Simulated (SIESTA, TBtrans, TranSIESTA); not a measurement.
# Green-function transport: 11 atomic layers of Ge(001), Ge-terminated, between Pt(100) leads (relaxed at zero bias, lead layers held), part 3 of 4

Aim: how much does the transmission of 11 atomic layers of Ge(001), Ge-terminated, between Pt(100) leads (relaxed at zero bias, lead layers held) hang on the level of theory, and what does each level cost? The current runs along the third cell vector; the first and last atoms are layers of the leads.

SIESTA 5.4.2, TranSIESTA 5.4.2 and TBtrans 5.4.2; PBE, numerical atomic orbitals (DZP), PseudoDojo norm-conserving files converted to PSML; other levels are named step by step (the session's first sound run).

So far, conductance (G₀): step 5 (T(E) at 0 V) 0.152. Also open channels of the lead: step 5 4.12.

## 7. Transmission at zero bias, case periodic cell

This step: PBE, numerical atomic orbitals (DZP), PseudoDojo norm-conserving files converted to PSML; Hamiltonian of the periodic cell between leads' self-energies (TBtrans 5.4.2).

Contents of TBT.fdf:

```
TS.Voltage 0 eV
TBT.HS DEV.TSHS
%block TBT.k
  14 0 0 0.0
  0 14 0 0.0
  0 0 1 0.0
%endblock TBT.k
%block TBT.Contour.line
  from -0.62 eV to 0.62 eV
  delta 0.04 eV
  method mid-rule
%endblock TBT.Contour.line
TBT.T.Bulk true
TBT.DOS.Gf true
TBT.T.Eig 0
TBT.Elecs.Eta 0.0001 eV
%include DEV.fdf
```

On the command line:

```bash
> OMP_NUM_THREADS=1 mpirun -n 4 tbtrans TBT.fdf > periodic.tbt0.out
```

Output:

```text
[set-up: chosen lines alone; mixer, timer, moment and ruler lines and repeats of a warning are left out throughout]
                           *  WELCOME TO TBtrans  *
reinit: Reading from file TBT.fdf
reinit: System Label: DEV
tbt: Number of transport k-points = 100
tbt: Electronic temperature (reference)             =  300.0000 K
tbt: No applied bias
tbt:           >> Electrodes <<
tbt: >> Left
tbt:   Chemical shift                               =    0.000000 eV
tbt:   Electronic temperature                       =  300.000000 K
[...]
tbt:   Electronic temperature                       =  300.000000 K
tbt:   Electrode self-energy imaginary Eta          =  0.1000E-03 eV
ts:              >> TBtrans contour <<
 Left principal cell is perfect!
 Right principal cell is perfect!
Region (21): [A]-device
  [ 9 -- 29 ]
  [ 1 -- 8 ]
  [ 9 -- 14 ]
  [ 30 -- 37 ]
  [ 23 -- 29 ]
Region (5): [TRI] device region
tbt: [memory] sum of electrode and sparse: 15.557 MB
tbt: Estimated file size of DEV.TBT.nc: 8.229 MB
[...]
Currents (ensure entire Fermi function window):
Left -> Right, V [V] / I [A]:  0.00000     V /  0.00000     A
Left -> Right, V [V] / P [W]:  0.00000     V /  0.00000     W
```

Elapsed: 5.6 min, on 4 MPI ranks of Arm Neoverse V1, shared host; peak memory 0.24 GiB.

One spin. The transmission by energy, zero at the Fermi level:

```tsv
energy (eV)	transmission
-0.600	0.194
-0.520	0.216
-0.480	0.198
-0.320	0.204
-0.280	0.204
-0.200	0.190
-0.080	0.186
0.000	0.150
0.080	0.147
0.200	0.141
0.320	0.0991
0.400	0.0995
0.480	0.0963
0.600	0.135
```

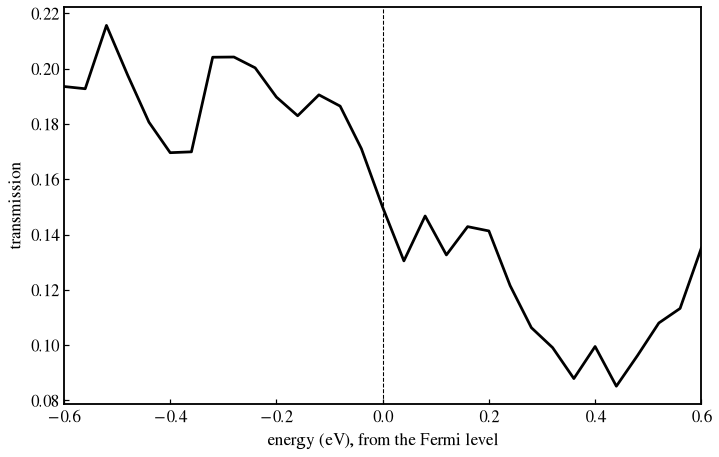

Transmission, plotted against energy.

The conductance is 0.153 G0, within 0.5 % of that of the case PBE, DZP. Per area that is a resistance of 0.0133 Ω µm².

## 8. The junction at zero bias, case basis SZP, periodic cell

This step: PBE, numerical atomic orbitals (SZP), PseudoDojo norm-conserving files converted to PSML; periodic run of the junction (SIESTA 5.4.2).

Changed here: basis SZP, periodic cell. A smaller basis is cheaper as a rule and a larger one more complete; the conductance shows what that is worth. The electrode was run again at this level first.

Contents of DEV.fdf:

```
SystemLabel DEV
NumberOfAtoms 37
NumberOfSpecies 2
%block ChemicalSpeciesLabel
  1 78 Pt
  2 32 Ge
%endblock ChemicalSpeciesLabel
LatticeConstant 1.0 Ang
%block LatticeVectors
  3.970000 0.000000 0.000000
  0.000000 3.970000 0.000000
  0.000000 0.000000 42.028557
%endblock LatticeVectors
AtomicCoordinatesFormat Ang
%block AtomicCoordinatesAndAtomicSpecies
  0.000000 0.000000 0.992500 1
  1.985000 1.985000 0.992500 1
  1.985000 0.000000 2.977500 1
  0.000000 1.985000 2.977500 1
  0.000000 0.000000 4.962500 1
  1.985000 1.985000 4.962500 1
  1.985000 0.000000 6.947500 1
  0.000000 1.985000 6.947500 1
  0.000000 0.000000 8.933461 1
  1.985000 1.985000 8.909444 1
  1.985000 0.000000 10.856132 1
  -0.000000 1.985000 11.000948 1
  -0.000000 0.000000 12.536268 2
  1.985000 -0.000000 14.158680 2
  1.985000 1.985000 15.620004 2
  0.000000 1.985000 17.101128 2
  -0.000000 -0.000000 18.556920 2
  1.985000 -0.000000 20.021982 2
  1.985000 1.985000 21.486892 2
  0.000000 1.985000 22.942558 2
  0.000000 0.000000 24.423725 2
  1.985000 0.000000 25.885484 2
  1.985000 1.985000 27.508427 2
  1.985000 -0.000000 29.190471 1
  -0.000000 1.985000 29.044745 1
  0.000000 0.000000 31.141149 1
  1.985000 1.985000 31.114132 1
  1.985000 -0.000000 33.092955 1
  -0.000000 1.985000 33.118883 1
  0.000000 0.000000 35.081057 1
  1.985000 1.985000 35.081057 1
  1.985000 0.000000 37.066057 1
  0.000000 1.985000 37.066057 1
  0.000000 0.000000 39.051057 1
  1.985000 1.985000 39.051057 1
  1.985000 0.000000 41.036057 1
  0.000000 1.985000 41.036057 1
%endblock AtomicCoordinatesAndAtomicSpecies
XC.Functional GGA
XC.Authors PBE
PAO.BasisSize SZP
PAO.EnergyShift 0.01 Ry
PAO.SplitNorm 0.15
Mesh.Cutoff 300 Ry
ElectronicTemperature 300 K
Spin non-polarized
MaxSCFIterations 200
SCF.MustConverge true
SCF.DM.Tolerance 0.0001
SCF.H.Tolerance 0.001 eV
SCF.Mixer.Method Pulay
SCF.Mixer.Weight 0.05
SCF.Mixer.History 10
WriteMullikenPop 1
%block kgrid.MonkhorstPack
  8 0 0 0.0
  0 8 0 0.0
  0 0 2 0.0
%endblock kgrid.MonkhorstPack
%block TS.Elecs
  Left
  Right
%endblock TS.Elecs
%block TS.Elec.Left
  HS ELEC.TSHS
  DM-init bulk
  chemical-potential Left
  semi-inf-direction -A3
  electrode-position 1
  bulk true
  Eta 0.0001 eV
  Out-of-core true
  tbt.Out-of-core false
%endblock TS.Elec.Left
%block TS.Elec.Right
  HS ELEC.TSHS
  DM-init bulk
  chemical-potential Right
  semi-inf-direction +A3
  electrode-position end -1
  bulk true
  Eta 0.0001 eV
  Out-of-core true
  tbt.Out-of-core false
%endblock TS.Elec.Right
%block TS.ChemPots
  Left
  Right
%endblock TS.ChemPots
%block TS.ChemPot.Left
  mu V/2
  contour.eq
    begin
      C-Left
      T-Left
    end
%endblock TS.ChemPot.Left
%block TS.Contour.C-Left
  part circle
  from -120.0 eV + V/2 to -10 kT + V/2
  points 40
  method g-legendre
%endblock TS.Contour.C-Left
%block TS.Contour.T-Left
  part tail
  from prev to inf
  points 10
  method g-fermi
%endblock TS.Contour.T-Left
%block TS.ChemPot.Right
  mu -V/2
  contour.eq
    begin
      C-Right
      T-Right
    end
%endblock TS.ChemPot.Right
%block TS.Contour.C-Right
  part circle
  from -120.0 eV - V/2 to -10 kT - V/2
  points 40
  method g-legendre
%endblock TS.Contour.C-Right
%block TS.Contour.T-Right
  part tail
  from prev to inf
  points 10
  method g-fermi
%endblock TS.Contour.T-Right
TS.Elecs.Neglect.Principal true
TS.Contours.Eq.Pole 2.5 eV
%block TS.Contours.nEq
  neq
%endblock TS.Contours.nEq
%block TS.Contour.nEq.neq
  part line
  from -|V|/2 - 5 kT to |V|/2 + 5 kT
  delta 0.02 eV
  method mid-rule
%endblock TS.Contour.nEq.neq
Diag.ParallelOverK true
SaveElectrostaticPotential true
DM.UseSaveDM true
SolutionMethod diagon
TS.HS.Save true
```

On the command line:

```bash
> OMP_NUM_THREADS=1 mpirun -n 4 siesta DEV.fdf > szp.scf0.out
```

Output:

```text
[...]
initatomlists: Number of atoms, orbitals, and projectors:     37   492  1030
siesta: k-grid: Number of k-points = 77
Attempting to read DM from file... Failed...
InitMesh: MESH = 48 x 48 x 450 = 1036800
[...]
iscf     Eharris(eV)        E_KS(eV)     FreeEng(eV)     dDmax    Ef(eV) dHmax(eV)
[...]
scf:   33  -119080.547391  -119080.547397  -119080.658857  0.000036 -2.849789  0.001602
   scf:   34  -119080.547391  -119080.547394  -119080.658857  0.000032 -2.849779  0.001108
   scf:   35  -119080.547390  -119080.547392  -119080.658858  0.000021 -2.849748  0.001150
   scf:   36  -119080.547393  -119080.547392  -119080.658858  0.000007 -2.849751  0.000960
[...]
SCF Convergence by DM+H criterion
max |DM_out - DM_in|         :     0.0000069904
max |H_out - H_in|      (eV) :     0.0009596280
SCF cycle converged after 36 iterations
siesta:         Total = -119080.547392
siesta:         Fermi =      -2.849751
Job completed
```

The job ended after 7.7 min (4 MPI ranks; peak memory 1.3 GiB).

Counted from each run's Fermi level, the end layer's on-site energies lie 0.0034 eV from those of the bulk electrode, a small step on average. The largest force on an atom between the electrode layers is 0.44 eV/Å.

## 9. T(E) at 0 V, case basis SZP, periodic cell

This step: PBE, numerical atomic orbitals (SZP), PseudoDojo norm-conserving files converted to PSML; Hamiltonian of the periodic cell between leads' self-energies (TBtrans 5.4.2).

TBT.fdf is that of step 7.

On the command line:

```bash
> OMP_NUM_THREADS=1 mpirun -n 4 tbtrans TBT.fdf > szp.tbt0.out
```

Output:

```text
[set-up: chosen lines alone; mixer, timer, moment and ruler lines and repeats of a warning are left out throughout]
                           *  WELCOME TO TBtrans  *
reinit: Reading from file TBT.fdf
reinit: System Label: DEV
tbt: Number of transport k-points = 100
tbt: Electronic temperature (reference)             =  300.0000 K
tbt: No applied bias
tbt:           >> Electrodes <<
tbt: >> Left
tbt:   Chemical shift                               =    0.000000 eV
tbt:   Electronic temperature                       =  300.000000 K
[...]
tbt:   Electronic temperature                       =  300.000000 K
tbt:   Electrode self-energy imaginary Eta          =  0.1000E-03 eV
ts:              >> TBtrans contour <<
 Left principal cell is perfect!
 Right principal cell is perfect!
Region (21): [A]-device
  [ 9 -- 29 ]
  [ 1 -- 8 ]
  [ 9 -- 14 ]
  [ 30 -- 37 ]
  [ 23 -- 29 ]
Region (5): [TRI] device region
tbt: [memory] sum of electrode and sparse: 9.746 MB
tbt: Estimated file size of DEV.TBT.nc: 5.863 MB
[...]
Currents (ensure entire Fermi function window):
Left -> Right, V [V] / I [A]:  0.00000     V /  0.00000     A
Left -> Right, V [V] / P [W]:  0.00000     V /  0.00000     W
```

Elapsed: 1.9 min, on 4 MPI ranks; peak memory 0.22 GiB.

One spin. The transmission by energy, zero at the Fermi level:

```tsv
energy (eV)	transmission
-0.600	0.185
-0.480	0.203
-0.320	0.195
-0.280	0.198
-0.200	0.178
-0.080	0.178
0.000	0.137
0.080	0.134
0.160	0.137
0.200	0.134
0.320	0.0903
0.480	0.0846
0.600	0.121
```

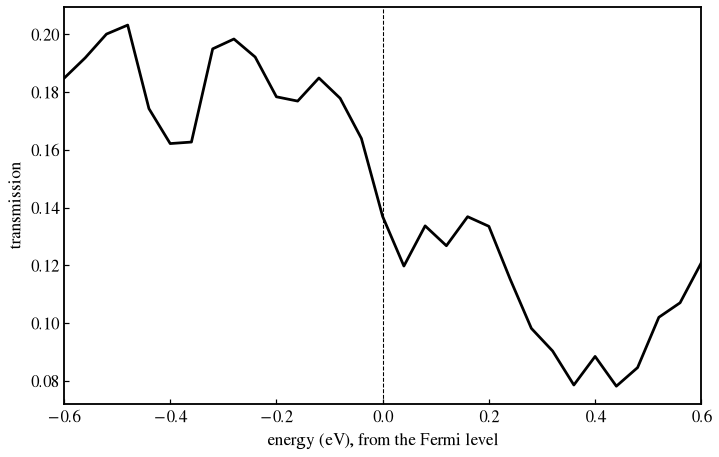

Transmission, plotted against energy.

The conductance is 0.143 G0, 6.4 % under that of the case PBE, DZP. Per area that is a resistance of 0.0143 Ω µm².

## 10. Self-consistent junction, 0 V, case functional LDA, periodic cell

This step: LDA, numerical atomic orbitals (DZP), PseudoDojo norm-conserving files converted to PSML; periodic run of the junction (SIESTA 5.4.2).

Changed here: functional LDA, periodic cell. The functional moves the levels of the channel against the Fermi level. The electrode was run again at this level first.

Edit DEV.fdf of step 8 so:

```diff
@@ -53,5 +53,5 @@
 %endblock AtomicCoordinatesAndAtomicSpecies
-XC.Functional GGA
-XC.Authors PBE
-PAO.BasisSize SZP
+XC.Functional LDA
+XC.Authors PW92
+PAO.BasisSize DZP
 PAO.EnergyShift 0.01 Ry
@@ -86,3 +86,3 @@
   Eta 0.0001 eV
-  Out-of-core true
+  Out-of-core false
   tbt.Out-of-core false
@@ -97,3 +97,3 @@
   Eta 0.0001 eV
-  Out-of-core true
+  Out-of-core false
   tbt.Out-of-core false
```

On the command line:

```bash
> OMP_NUM_THREADS=1 mpirun -n 4 siesta DEV.fdf > lda.scf0.out
```

Output:

```text
[...]
initatomlists: Number of atoms, orbitals, and projectors:     37   692  1030
siesta: k-grid: Number of k-points = 77
Attempting to read DM from file... Failed...
InitMesh: MESH = 48 x 48 x 450 = 1036800
[...]
iscf     Eharris(eV)        E_KS(eV)     FreeEng(eV)     dDmax    Ef(eV) dHmax(eV)
[...]
scf:   31  -119127.864726  -119127.864740  -119127.976842  0.000085 -3.084197  0.006111
   scf:   32  -119127.864709  -119127.864725  -119127.976844  0.000078 -3.084276  0.001800
   scf:   33  -119127.864724  -119127.864724  -119127.976845  0.000046 -3.084300  0.001225
   scf:   34  -119127.864726  -119127.864725  -119127.976845  0.000017 -3.084300  0.000914
[...]
SCF Convergence by DM+H criterion
max |DM_out - DM_in|         :     0.0000171249
max |H_out - H_in|      (eV) :     0.0009144206
SCF cycle converged after 34 iterations
siesta:         Total = -119127.864725
siesta:         Fermi =      -3.084300
Job completed
```

The job ended after 19 min (4 MPI ranks; peak memory 1.6 GiB).

Counted from each run's Fermi level, the end layer's on-site energies lie 0.0022 eV from those of the bulk electrode, a small step on average. The largest force on an atom between the electrode layers is 0.39 eV/Å.

## 11. T(E) at 0 V, case functional LDA, periodic cell

This step: LDA, numerical atomic orbitals (DZP), PseudoDojo norm-conserving files converted to PSML; Hamiltonian of the periodic cell between leads' self-energies (TBtrans 5.4.2).

TBT.fdf is that of step 9.

On the command line:

```bash
> OMP_NUM_THREADS=1 mpirun -n 4 tbtrans TBT.fdf > lda.tbt0.out
```

Output:

```text
[set-up: chosen lines alone; mixer, timer, moment and ruler lines and repeats of a warning are left out throughout]
                           *  WELCOME TO TBtrans  *
reinit: Reading from file TBT.fdf
reinit: System Label: DEV
tbt: Number of transport k-points = 100
tbt: Electronic temperature (reference)             =  300.0000 K
tbt: No applied bias
tbt:           >> Electrodes <<
tbt: >> Left
tbt:   Chemical shift                               =    0.000000 eV
tbt:   Electronic temperature                       =  300.000000 K
[...]
tbt:   Electronic temperature                       =  300.000000 K
tbt:   Electrode self-energy imaginary Eta          =  0.1000E-03 eV
ts:              >> TBtrans contour <<
 Left principal cell is perfect!
 Right principal cell is perfect!
Region (21): [A]-device
  [ 9 -- 29 ]
  [ 1 -- 8 ]
  [ 9 -- 14 ]
  [ 30 -- 37 ]
  [ 23 -- 29 ]
Region (5): [TRI] device region
tbt: [memory] sum of electrode and sparse: 15.409 MB
tbt: Estimated file size of DEV.TBT.nc: 8.229 MB
[...]
Currents (ensure entire Fermi function window):
Left -> Right, V [V] / I [A]:  0.00000     V /  0.00000     A
Left -> Right, V [V] / P [W]:  0.00000     V /  0.00000     W
```

It took 5.6 min on 4 MPI ranks; peak memory 0.25 GiB.

One spin. The transmission by energy, zero at the Fermi level:

```tsv
energy (eV)	transmission
-0.600	0.204
-0.520	0.216
-0.400	0.185
-0.320	0.221
-0.280	0.222
-0.240	0.215
-0.120	0.203
-0.040	0.186
0.000	0.173
0.040	0.149
0.080	0.166
0.120	0.149
0.240	0.140
0.320	0.112
0.400	0.110
0.520	0.124
0.600	0.165
```

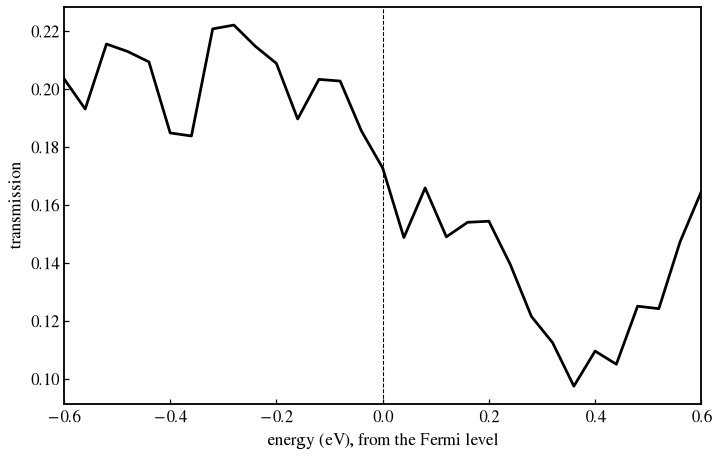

Transmission, plotted against energy.

The conductance is 0.172 G0, 13 % over that of the case PBE, DZP. Per area that is a resistance of 0.0118 Ω µm².

## 12. The junction at zero bias

This step: PBE, numerical atomic orbitals (DZP), PseudoDojo norm-conserving files converted to PSML; periodic run of the junction (SIESTA 5.4.2).

 The transverse mesh named in this case acts in the transmission step alone.

Edit DEV.fdf of step 10 so:

```diff
@@ -53,4 +53,4 @@
 %endblock AtomicCoordinatesAndAtomicSpecies
-XC.Functional LDA
-XC.Authors PW92
+XC.Functional GGA
+XC.Authors PBE
 PAO.BasisSize DZP
```

On the command line:

```bash
> OMP_NUM_THREADS=1 mpirun -n 4 siesta DEV.fdf > dense.scf0.out
```

Output:

```text
[...]
initatomlists: Number of atoms, orbitals, and projectors:     37   692  1030
siesta: k-grid: Number of k-points = 77
Attempting to read DM from file... Failed...
InitMesh: MESH = 48 x 48 x 450 = 1036800
[...]
iscf     Eharris(eV)        E_KS(eV)     FreeEng(eV)     dDmax    Ef(eV) dHmax(eV)
[...]
scf:   31  -119087.958685  -119087.958700  -119088.069029  0.000133 -2.762063  0.005709
   scf:   32  -119087.958674  -119087.958687  -119088.069032  0.000163 -2.762131  0.003408
   scf:   33  -119087.958682  -119087.958685  -119088.069033  0.000042 -2.762162  0.001282
   scf:   34  -119087.958683  -119087.958684  -119088.069033  0.000047 -2.762160  0.000516
[...]
SCF Convergence by DM+H criterion
max |DM_out - DM_in|         :     0.0000468681
max |H_out - H_in|      (eV) :     0.0005163116
SCF cycle converged after 34 iterations
siesta:         Total = -119087.958684
siesta:         Fermi =      -2.762160
Job completed
```

The job ended after 18 min (4 MPI ranks; peak memory 1.6 GiB).

Counted from each run's Fermi level, the end layer's on-site energies lie 0.0021 eV from those of the bulk electrode, a small step on average.

[end of part 3 of 4]

[Logs are printed without paths, hosts, clocks, repeated set-up lines and the standing remarks that a program may print on its own settings, such as how far it seeks lower states.]

[Hosts, paths, dates, database ids (printed as entryN), source tags and the programs' standing remarks are cut or masked in the printed files.]

[The hand estimate by Mott's formula is printed only where it lies within 25 % of the full integral.]
